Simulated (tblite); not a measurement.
**Geometry relaxation of C7H10BCl**

System: C7H10BCl.
Method: GFN2-xTB geometry optimisation, gas phase (tblite 0.8.0).

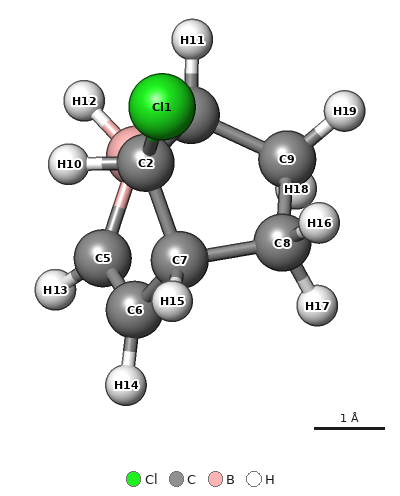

The starting structure (ball-and-stick view, seen at a tilt; atoms are numbered from 1 in the order of the input).

**Results in brief**

| quantity | value |
| --- | --- |
| outcome | converged |
| total energy | −703.6083 eV |
| hardware | 1 CPU thread, shared host |
| wall time | 1.1 s |
| peak memory | 0.18 GiB |

**The input**
```
{"job": {"kind": "relax", "xc": "GFN2-xTB", "basis": "xTB"}, "charge": 0, "multiplicity": 1}
Cl    -0.947100     0.122300     2.741500
C      0.039400     0.006500     1.315400
C     -0.257100    -1.197300     0.428800
B      1.058400    -1.357100    -0.442000
C      1.795100    -0.035000    -0.793400
C      1.174600     1.141600    -0.556800
C     -0.010800     1.139400     0.353500
C     -1.293400     0.809300    -0.388400
C     -1.298500    -0.691600    -0.569000
H      1.122900    -0.117400     1.616000
H     -0.560500    -2.092100     0.962600
H      1.728000    -2.311000    -0.127900
H      2.781600    -0.029600    -1.237100
H      1.560800     2.050200    -1.018400
H     -0.128000     2.139200     0.854300
H     -2.197100     1.077800     0.238800
H     -1.366900     1.376800    -1.338200
H     -0.917500    -0.871100    -1.608100
H     -2.293700    -1.151700    -0.439000
```

The first line tells a small driver script what to run in tblite; the rest is the geometry in Å.

Run as:
```bash
OMP_NUM_THREADS=1 python <driver script> task.json out
```

**Output**
```
step      E/eV     max force
  0    -702.69034    2.887
  1    -703.02521    1.998
  2    -703.16619    1.192
  3    -703.29203    0.986
  4    -703.36274    0.526
  5    -703.39551    0.446
  6    -703.42220    0.414
  7    -703.43702    0.354
  8    -703.45158    0.369
  9    -703.46346    0.275
 10    -703.47220    0.274
 11    -703.47946    0.262
 12    -703.48774    0.266
 13    -703.49782    0.313
 14    -703.50916    0.290
 15    -703.52004    0.261
 16    -703.52923    0.184
 17    -703.53699    0.193
 18    -703.54294    0.174
 19    -703.54695    0.143
 20    -703.55003    0.148
 21    -703.55268    0.123
 22    -703.55499    0.116
 23    -703.55672    0.088
 24    -703.55797    0.083
 25    -703.55918    0.096
 26    -703.56068    0.118
 27    -703.56248    0.105
 28    -703.56444    0.078
 29    -703.56654    0.094
 30    -703.56899    0.117
 31    -703.57196    0.154
 32    -703.57536    0.163
 33    -703.57900    0.166
 34    -703.58258    0.161
 35    -703.58564    0.142
 36    -703.58797    0.111
 37    -703.58981    0.100
 38    -703.59152    0.098
 39    -703.59324    0.113
 40    -703.59474    0.095
 41    -703.59588    0.074
 42    -703.59688    0.080
 43    -703.59779    0.127
 44    -703.59887    0.139
 45    -703.59993    0.083
 46    -703.60137    0.065
 47    -703.60196    0.076
 48    -703.60329    0.074
 49    -703.60400    0.060
 50    -703.60458    0.053
 51    -703.60496    0.051
 52    -703.60531    0.049
 53    -703.60559    0.036
 54    -703.60581    0.037
 55    -703.60599    0.033
 56    -703.60613    0.026
 57    -703.60627    0.025
 58    -703.60638    0.021
 59    -703.60647    0.023
 60    -703.60655    0.022
 61    -703.60664    0.021
 62    -703.60674    0.022
 63    -703.60687    0.027
 64    -703.60700    0.028
 65    -703.60714    0.028
 66    -703.60729    0.035
 67    -703.60743    0.029
 68    -703.60756    0.024
 69    -703.60770    0.030
 70    -703.60782    0.029
 71    -703.60793    0.023
 72    -703.60802    0.017
 73    -703.60808    0.017
 74    -703.60813    0.023
 75    -703.60818    0.018
 76    -703.60822    0.013
 77    -703.60824    0.011
 78    -703.60827    0.011
 79    -703.60829    0.011
 80    -703.60830    0.009
```

**Trajectory as extended XYZ (Å, eV, eV/Å), 11 of the 81 frames kept, from step=0 to step=80**
```
19
Properties=species:S:1:pos:R:3:forces:R:3 step=0 energy=-702.69034
Cl   -0.9471    0.1223    2.7415   -0.3920   0.2280   0.2890
C     0.0394    0.0065    1.3154    2.4770  -1.3190   0.4220
C    -0.2571   -1.1973    0.4288   -0.0330   0.0450  -0.7030
B     1.0584   -1.3571   -0.4420    1.8730  -0.5230   2.1340
C     1.7951   -0.0350   -0.7934   -0.6740  -0.0530  -0.2610
C     1.1746    1.1416   -0.5568    0.5220  -0.6660  -0.1400
C    -0.0108    1.1394    0.3535   -0.8220   2.1030  -0.1180
C    -1.2934    0.8093   -0.3884   -1.9290   1.0200  -0.2660
C    -1.2985   -0.6916   -0.5690   -0.2550  -0.2590  -1.2770
H     1.1229   -0.1174    1.6160   -0.8960   0.1790   0.5240
H    -0.5605   -2.0921    0.9626   -0.1250   0.0680   0.1670
H     1.7280   -2.3110   -0.1279   -0.3850   0.1620  -1.0110
H     2.7816   -0.0296   -1.2371   -0.1690   0.0460  -0.4200
H     1.5608    2.0502   -1.0184   -0.2010   0.0550   0.6070
H    -0.1280    2.1392    0.8543    0.2650  -0.6900  -0.3190
H    -2.1971    1.0778    0.2388    0.9870   0.0200  -0.4940
H    -1.3669    1.3768   -1.3382   -0.0780  -0.3330   0.4210
H    -0.9175   -0.8711   -1.6081   -0.6220  -0.3480   0.6110
H    -2.2937   -1.1517   -0.4390    0.4550   0.2650  -0.1660
19
Properties=species:S:1:pos:R:3:forces:R:3 step=8 energy=-703.45158
Cl   -0.9817    0.1437    2.7208   -0.3400   0.0570   0.1320
C     0.0864   -0.0059    1.3216    0.0170  -0.0720  -0.1720
C    -0.2203   -1.1920    0.4060   -0.0220  -0.1160  -0.1630
B     1.2166   -1.3823   -0.2531   -0.0240   0.0030  -0.0980
C     1.7951   -0.0533   -0.7898    0.0240  -0.1000  -0.1090
C     1.1643    1.1079   -0.5539    0.1240  -0.0280   0.1840
C    -0.0305    1.1635    0.3467   -0.0940   0.0300  -0.0630
C    -1.3357    0.8398   -0.4072   -0.0020  -0.0470  -0.0360
C    -1.2850   -0.6822   -0.6074   -0.0090   0.1250   0.0080
H     1.0924   -0.0890    1.7340    0.0350   0.0900   0.1500
H    -0.5987   -2.0528    0.9549    0.0100  -0.0120   0.0660
H     1.7874   -2.4053   -0.2453    0.0050   0.0850  -0.0850
H     2.7176   -0.0194   -1.3579   -0.0770   0.0080  -0.1200
H     1.5368    2.0566   -0.9249   -0.0390  -0.0650  -0.0300
H    -0.0950    2.1281    0.8466    0.0250   0.1250   0.0470
H    -2.1815    1.1228    0.2266    0.1030  -0.0710  -0.0520
H    -1.4196    1.3868   -1.3489    0.0710  -0.0480   0.0890
H    -0.9900   -0.9269   -1.6327    0.0270   0.0140   0.1370
H    -2.2684   -1.1311   -0.4435    0.1660   0.0240   0.1140
19
Properties=species:S:1:pos:R:3:forces:R:3 step=16 energy=-703.52923
Cl   -1.1754    0.1549    2.6423   -0.1030  -0.0090   0.0230
C     0.0516    0.0017    1.3598    0.0780   0.0350  -0.1090
C    -0.1819   -1.1891    0.4291    0.0200  -0.0520  -0.0150
B     1.2250   -1.3894   -0.2879   -0.0310  -0.0210  -0.0650
C     1.7691   -0.0710   -0.8581    0.0850   0.0040   0.1200
C     1.1865    1.0873   -0.5167   -0.0500   0.0900  -0.1530
C    -0.0089    1.1666    0.3796   -0.0720   0.0380  -0.1400
C    -1.2947    0.8439   -0.4063   -0.0340  -0.1090  -0.0020
C    -1.2475   -0.6784   -0.5843    0.0140  -0.0110   0.0560
H     1.0137   -0.0340    1.8688    0.0380  -0.0920   0.1320
H    -0.5726   -2.0522    0.9665    0.0870  -0.0390   0.0710
H     1.8101   -2.3997   -0.3566   -0.1040  -0.0360  -0.0120
H     2.6455   -0.0221   -1.4957   -0.0770  -0.0060  -0.0180
H     1.5443    2.0257   -0.9142    0.0400   0.1540   0.0150
H    -0.0732    2.1442    0.8587    0.0350   0.0140   0.0650
H    -2.1486    1.1037    0.2223    0.0390   0.1210  -0.1000
H    -1.3628    1.3842   -1.3533    0.0420  -0.0530   0.1370
H    -0.9753   -0.9414   -1.6092   -0.0330  -0.0610   0.1120
H    -2.2148   -1.1256   -0.3522    0.0260   0.0320  -0.1180
19
Properties=species:S:1:pos:R:3:forces:R:3 step=24 energy=-703.55797
Cl   -1.2658    0.1563    2.5783   -0.0050   0.0100   0.0530
C     0.0496    0.0034    1.3734   -0.0070   0.0540  -0.0040
C    -0.1607   -1.1925    0.4508    0.0040   0.0260   0.0200
B     1.2184   -1.3806   -0.3163   -0.0190   0.0030   0.0140
C     1.7631   -0.0557   -0.8759    0.0270  -0.0250   0.0190
C     1.1946    1.1073   -0.5231   -0.0190  -0.0300  -0.0100
C     0.0081    1.1693    0.3896   -0.0410   0.0090  -0.0470
C    -1.2742    0.8372   -0.4013    0.0010  -0.0520  -0.0440
C    -1.2366   -0.6899   -0.5566    0.0140  -0.0160   0.0170
H     0.9714   -0.0416    1.9543    0.0290  -0.0200  -0.0180
H    -0.5143   -2.0632    1.0044   -0.0040   0.0080  -0.0220
H     1.7628   -2.4107   -0.4240   -0.0430   0.0200  -0.0680
H     2.6079   -0.0220   -1.5535    0.0180   0.0450   0.0170
H     1.5509    2.0550   -0.9122   -0.0300  -0.0180   0.0420
H    -0.0565    2.1447    0.8749   -0.0090  -0.0090   0.0370
H    -2.1377    1.1365    0.1954    0.0500   0.0000  -0.0370
H    -1.3180    1.3627   -1.3543    0.0410  -0.0350  -0.0160
H    -0.9638   -0.9768   -1.5735   -0.0250   0.0080   0.0160
H    -2.2089   -1.1303   -0.3378    0.0180   0.0220   0.0310
19
Properties=species:S:1:pos:R:3:forces:R:3 step=32 energy=-703.57536
Cl   -1.2833    0.1832    2.5993    0.1170  -0.0470  -0.1030
C     0.0420    0.0063    1.3922    0.0260   0.0820   0.0450
C    -0.1491   -1.1891    0.4747    0.0330   0.0190   0.0600
B     1.2004   -1.3653   -0.3476   -0.0040  -0.0610   0.0020
C     1.7796   -0.0349   -0.8569   -0.0350  -0.0420  -0.0240
C     1.1927    1.1172   -0.5022    0.1150   0.0210   0.1070
C     0.0078    1.1649    0.4039   -0.0880   0.0520  -0.0540
C    -1.2440    0.8233   -0.4293   -0.0930  -0.0590  -0.0350
C    -1.2317   -0.7076   -0.5294   -0.0270  -0.0290  -0.0160
H     0.9657   -0.0433    1.9693   -0.0070   0.0330   0.0530
H    -0.4789   -2.0651    1.0311   -0.0330  -0.0550  -0.0290
H     1.6539   -2.4199   -0.5736    0.0160   0.0450  -0.0660
H     2.6211    0.0251   -1.5369    0.0200  -0.0450   0.0320
H     1.5271    2.0736   -0.8818    0.0510   0.0410  -0.0320
H    -0.0742    2.1367    0.8918   -0.0230   0.0310   0.0010
H    -2.1213    1.1676    0.1184   -0.0270  -0.0160  -0.0670
H    -1.2328    1.2931   -1.4138    0.0240   0.0520   0.1000
H    -0.9810   -1.0308   -1.5406   -0.0400  -0.0290   0.0000
H    -2.2038   -1.1257   -0.2759   -0.0230   0.0060   0.0260
19
Properties=species:S:1:pos:R:3:forces:R:3 step=40 energy=-703.59474
Cl   -1.2730    0.1860    2.6046   -0.0070  -0.0280  -0.0230
C     0.0519    0.0195    1.4055   -0.0480  -0.0040   0.0610
C    -0.1317   -1.1884    0.5006    0.0140   0.0120   0.0100
B     1.1687   -1.3531   -0.3912    0.0350  -0.0230  -0.0150
C     1.7903   -0.0175   -0.8266    0.0050   0.0060  -0.0190
C     1.2119    1.1358   -0.4613    0.0160   0.0210   0.0140
C    -0.0011    1.1717    0.4108   -0.0680  -0.0200  -0.0170
C    -1.2213    0.8004   -0.4604   -0.0700  -0.0040  -0.0230
C    -1.2368   -0.7336   -0.4937   -0.0160   0.0230  -0.0380
H     0.9722   -0.0089    1.9920   -0.0090   0.0020  -0.0380
H    -0.4491   -2.0733    1.0513    0.0240   0.0010   0.0370
H     1.5393   -2.3942   -0.7740   -0.0030   0.0040   0.0010
H     2.6478    0.0413   -1.4854    0.0280  -0.0140   0.0000
H     1.5499    2.0915   -0.8395    0.0750   0.0530   0.0230
H    -0.1242    2.1439    0.8927    0.0310  -0.0220  -0.0360
H    -2.1318    1.1797    0.0013    0.0150   0.0140   0.0580
H    -1.1365    1.2440   -1.4525   -0.0140  -0.0430  -0.0100
H    -1.0296   -1.1124   -1.4951   -0.0240  -0.0150  -0.0140
H    -2.2068   -1.1232   -0.1865    0.0150   0.0390   0.0300
19
Properties=species:S:1:pos:R:3:forces:R:3 step=48 energy=-703.60329
Cl   -1.2825    0.1629    2.5967    0.0230   0.0410  -0.0570
C     0.0461    0.0284    1.3968    0.0080  -0.0170   0.0680
C    -0.1237   -1.1871    0.5015    0.0020   0.0160  -0.0140
B     1.1555   -1.3417   -0.4202    0.0250  -0.0520  -0.0320
C     1.8030   -0.0075   -0.8200   -0.0010  -0.0020  -0.0140
C     1.2332    1.1464   -0.4431   -0.0180   0.0040  -0.0010
C    -0.0073    1.1744    0.3943   -0.0430  -0.0150   0.0160
C    -1.2228    0.7875   -0.4767   -0.0290   0.0000  -0.0280
C    -1.2496   -0.7477   -0.4770   -0.0350   0.0360  -0.0070
H     0.9680    0.0148    1.9780    0.0260  -0.0120   0.0380
H    -0.4172   -2.0687    1.0719    0.0050  -0.0080  -0.0400
H     1.4934   -2.3745   -0.8547   -0.0070   0.0090   0.0300
H     2.6814    0.0430   -1.4515    0.0190   0.0270   0.0080
H     1.6093    2.1072   -0.7726    0.0210   0.0110   0.0070
H    -0.1407    2.1483    0.8680    0.0030   0.0000  -0.0060
H    -2.1297    1.1855   -0.0200    0.0390  -0.0160  -0.0090
H    -1.1328    1.2025   -1.4800   -0.0110  -0.0050  -0.0040
H    -1.0796   -1.1549   -1.4754   -0.0310   0.0060   0.0430
H    -2.2138   -1.1097   -0.1233    0.0030  -0.0240   0.0010
19
Properties=species:S:1:pos:R:3:forces:R:3 step=56 energy=-703.60613
Cl   -1.2872    0.1741    2.5810    0.0140   0.0050  -0.0120
C     0.0495    0.0289    1.3944   -0.0170  -0.0070   0.0070
C    -0.1189   -1.1854    0.4955   -0.0170  -0.0030  -0.0080
B     1.1534   -1.3380   -0.4376    0.0110  -0.0190   0.0130
C     1.8085   -0.0031   -0.8233    0.0030   0.0000  -0.0010
C     1.2399    1.1486   -0.4375   -0.0050   0.0050  -0.0090
C    -0.0084    1.1726    0.3874   -0.0100   0.0030   0.0070
C    -1.2259    0.7826   -0.4817    0.0010  -0.0030  -0.0040
C    -1.2603   -0.7513   -0.4671   -0.0150   0.0070  -0.0060
H     0.9693    0.0171    1.9819   -0.0180  -0.0080  -0.0100
H    -0.4043   -2.0730    1.0599    0.0120  -0.0120   0.0020
H     1.4828   -2.3741   -0.8685    0.0120   0.0100   0.0010
H     2.6995    0.0569   -1.4359    0.0100  -0.0050  -0.0080
H     1.6349    2.1105   -0.7406   -0.0010   0.0160  -0.0060
H    -0.1469    2.1474    0.8570    0.0040   0.0080   0.0140
H    -2.1288    1.1893   -0.0261    0.0180  -0.0070  -0.0150
H    -1.1369    1.1866   -1.4898    0.0070   0.0020   0.0110
H    -1.1116   -1.1700   -1.4630   -0.0090   0.0010   0.0070
H    -2.2183   -1.1105   -0.0935    0.0000   0.0050   0.0170
19
Properties=species:S:1:pos:R:3:forces:R:3 step=64 energy=-703.60700
Cl   -1.2890    0.1813    2.5765    0.0040  -0.0250  -0.0130
C     0.0470    0.0252    1.3906    0.0000   0.0000   0.0210
C    -0.1191   -1.1885    0.4904   -0.0180   0.0140   0.0020
B     1.1574   -1.3347   -0.4396   -0.0150  -0.0010   0.0020
C     1.8130    0.0014   -0.8202    0.0030  -0.0030  -0.0080
C     1.2418    1.1524   -0.4356    0.0020  -0.0040  -0.0060
C    -0.0086    1.1712    0.3862    0.0040  -0.0040   0.0110
C    -1.2231    0.7807   -0.4876    0.0010   0.0030   0.0130
C    -1.2685   -0.7535   -0.4613   -0.0060   0.0140  -0.0120
H     0.9649    0.0095    1.9795    0.0100   0.0040   0.0030
H    -0.3955   -2.0800    1.0540   -0.0040   0.0030  -0.0040
H     1.4895   -2.3673   -0.8754    0.0130  -0.0040   0.0050
H     2.7056    0.0594   -1.4309    0.0080   0.0110  -0.0040
H     1.6358    2.1162   -0.7351   -0.0030   0.0020  -0.0080
H    -0.1476    2.1438    0.8611   -0.0090  -0.0020  -0.0050
H    -2.1264    1.1931   -0.0395    0.0020   0.0150  -0.0120
H    -1.1252    1.1810   -1.4966    0.0010  -0.0230   0.0140
H    -1.1387   -1.1798   -1.4558   -0.0030  -0.0130  -0.0020
H    -2.2232   -1.1022   -0.0684    0.0080   0.0140   0.0020
19
Properties=species:S:1:pos:R:3:forces:R:3 step=72 energy=-703.60802
Cl   -1.2924    0.1665    2.5712    0.0110  -0.0110  -0.0040
C     0.0479    0.0194    1.3892   -0.0050   0.0010   0.0060
C    -0.1194   -1.1905    0.4837   -0.0050   0.0080   0.0040
B     1.1610   -1.3300   -0.4440   -0.0040   0.0050   0.0010
C     1.8181    0.0074   -0.8189    0.0000   0.0030   0.0060
C     1.2428    1.1561   -0.4334    0.0030   0.0020   0.0040
C    -0.0082    1.1690    0.3882    0.0020  -0.0060  -0.0010
C    -1.2175    0.7798   -0.4941    0.0010   0.0050  -0.0010
C    -1.2804   -0.7532   -0.4515   -0.0020   0.0090   0.0000
H     0.9653    0.0014    1.9795   -0.0070   0.0090  -0.0060
H    -0.3918   -2.0847    1.0450    0.0090  -0.0060  -0.0030
H     1.5039   -2.3592   -0.8792    0.0000  -0.0150   0.0070
H     2.7140    0.0694   -1.4254   -0.0170   0.0020  -0.0030
H     1.6306    2.1219   -0.7348    0.0060  -0.0010   0.0050
H    -0.1527    2.1399    0.8656    0.0050  -0.0120  -0.0090
H    -2.1211    1.2120   -0.0660   -0.0080  -0.0030  -0.0090
H    -1.1012    1.1615   -1.5076    0.0060   0.0060  -0.0050
H    -1.1772   -1.1964   -1.4419   -0.0030   0.0090   0.0030
H    -2.2315   -1.0811   -0.0331    0.0090  -0.0080   0.0050
19
Properties=species:S:1:pos:R:3:forces:R:3 step=80 energy=-703.60830
Cl   -1.2921    0.1573    2.5714    0.0070   0.0020  -0.0020
C     0.0475    0.0181    1.3884   -0.0030   0.0000   0.0040
C    -0.1192   -1.1906    0.4811    0.0020   0.0030   0.0020
B     1.1623   -1.3299   -0.4443    0.0030   0.0040  -0.0050
C     1.8175    0.0082   -0.8193   -0.0030   0.0060  -0.0060
C     1.2426    1.1565   -0.4319   -0.0010   0.0010   0.0030
C    -0.0092    1.1687    0.3886    0.0000  -0.0020   0.0040
C    -1.2167    0.7811   -0.4970    0.0030  -0.0020   0.0030
C    -1.2835   -0.7517   -0.4491    0.0030   0.0000   0.0000
H     0.9654    0.0027    1.9779   -0.0050  -0.0010  -0.0030
H    -0.3883   -2.0871    1.0405   -0.0030   0.0030   0.0020
H     1.5087   -2.3615   -0.8720    0.0030  -0.0020   0.0010
H     2.7115    0.0730   -1.4280   -0.0040  -0.0050  -0.0020
H     1.6314    2.1226   -0.7315    0.0020  -0.0020   0.0050
H    -0.1530    2.1391    0.8665   -0.0030  -0.0030  -0.0010
H    -2.1220    1.2173   -0.0764   -0.0010  -0.0020  -0.0030
H    -1.0930    1.1594   -1.5112    0.0010  -0.0020   0.0010
H    -1.1882   -1.1966   -1.4392   -0.0020  -0.0020   0.0010
H    -2.2314   -1.0774   -0.0219   -0.0010   0.0030  -0.0040
```

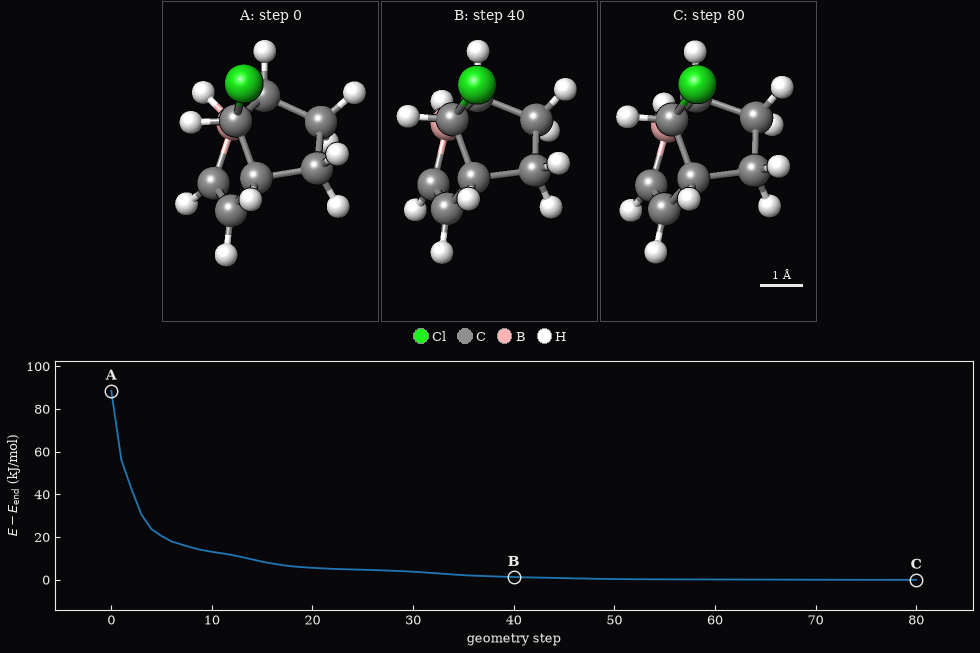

Frames of the relaxation (ball-and-stick view, seen at a tilt) above the curves, on which the letters mark them (steps are counted from 0).

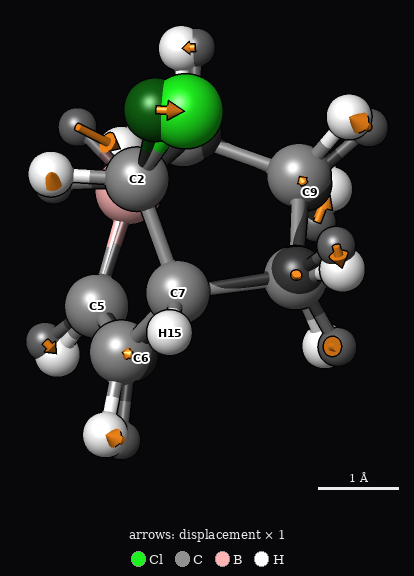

Start (faint) and end (solid) with the displacements as orange arrows, at true length (ball-and-stick view, seen at a tilt). The two geometries are laid on each other by the best rigid fit. After 80 geometry steps the energy has fallen by 88.6 kJ/mol. Largest force component: 2.5 eV/Å at the start, 0.007 eV/Å at the end. The largest move after the best rigid fit is that of H12, 0.78 Å. Largest moves by element: H 0.78 Å, Cl 0.38 Å, C 0.15 Å, B 0.10 Å. Among the contacts that change: Cl1–C2 1.738 → 1.793 Å, C2–H10 1.131 → 1.091 Å, C2–C7 1.487 → 1.525 Å, B4–H12 1.207 → 1.169 Å. Among the angles that change: C3–C2–H10 104.7° → 113.8°, C3–B4–H12 113.4° → 122.0°, Cl1–C2–C7 117.4° → 110.3°. (Atoms are counted from 1 in the order of the input.)

Hardware: one thread of Arm Neoverse N1. The machine was shared with other jobs.
